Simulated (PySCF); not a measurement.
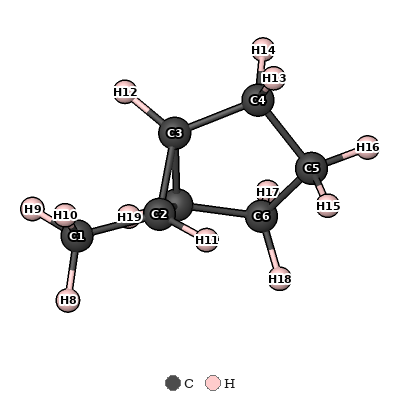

Structure of C₇H₁₂, SMILES C[C@@H]1[C@H]2CCC[C@@H]12.

GIAO shifts, PBE0/pcSseg-1 (IEF-PCM acetonitrile) in PySCF, at a PBE0-D3(BJ)/def2-SVP geometry (no frequency check), against TMS for ¹H and TMS for ¹³C computed at the same level. fully decoupled, line heights follow the number of nuclei, widths are arbitrary (no quadrupolar broadening); values of one conformer, averaged over methyl-type rotors and exact or near symmetry.

Q: Which ¹H signals does it give?

A: 7 signals.


| δ (ppm) | nuclei | atoms |
| --- | --- | --- |
| 1.65 | 2 | H13, H18 |
| 1.60 | 2 | H14, H17 |
| 1.36 | 1 | H16 |
| 1.04 | 1 | H15 |
| 0.96 | 3 | H8, H9, H10 |
| 0.76 | 2 | H12, H19 |
| 0.38 | 1 | H11 |

The order of signals that lie close, as those under 0.08 ppm apart, is within the error of the method.

Q: Which ¹³C signals does it give?

A: 5 signals.


| δ (ppm) | nuclei | atoms |
| --- | --- | --- |
| 30.6 | 2 | C4, C6 |
| 27.6 | 2 | C3, C7 |
| 24.1 | 1 | C5 |
| 19.2 | 1 | C1 |
| 14.7 | 1 | C2 |

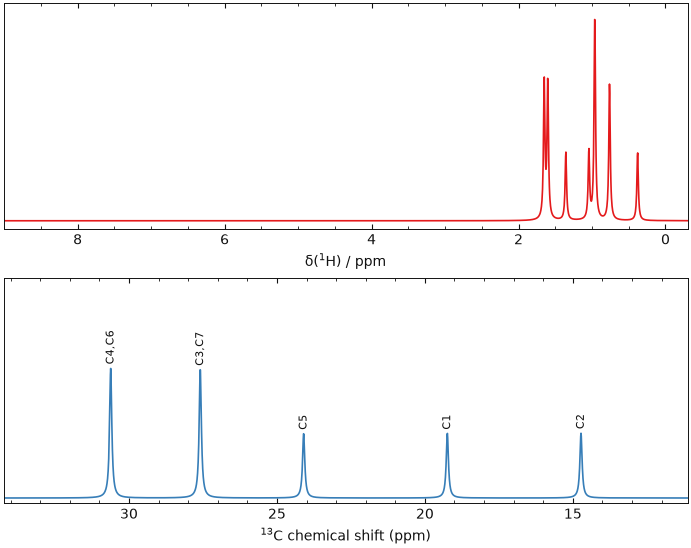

Run time: the PBE0/pcSseg-1 NMR shielding run behind this (19 atoms in its input) took 22 s (wall time) on one thread of Intel Xeon Platinum 8488C, with a peak memory of 1.1 GiB. The host was shared with other jobs, which can slow a run.
